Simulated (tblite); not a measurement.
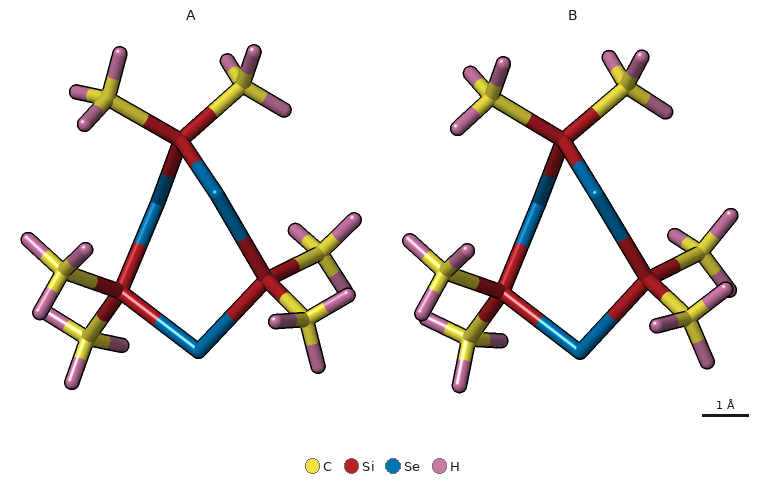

Two geometries of C6H18Se3Si3, drawn at one scale. One is the start of a relaxation, the other its converged end. The picture is a stick view, seen at a tilt.

Level of theory: GFN2-xTB geometry optimisation, gas phase (tblite 0.8.0). 

Q: Which of the two is the end point?

A: Structure B is the relaxed one. The largest move after the best rigid fit is that of an H atom, 0.48 Å. Largest moves by element: H 0.48 Å, C 0.05 Å, Se 0.05 Å, Si 0.03 Å. Among the contacts that change: C–H 1.098 → 1.084 Å, Se–Si 2.321 → 2.334 Å, C–H 1.073 → 1.085 Å, C–Si 1.912 → 1.904 Å. Groups turn about C–Si by about 25°. Over 106 geometry steps the energy falls by 2.57 kJ/mol.

The GFN2-xTB geometry optimisation behind this (30 atoms in its input) needed 2.9 s on 2 threads of Intel Xeon Gold 6455B, with a peak memory of 0.18 GiB. The host was shared with other jobs.
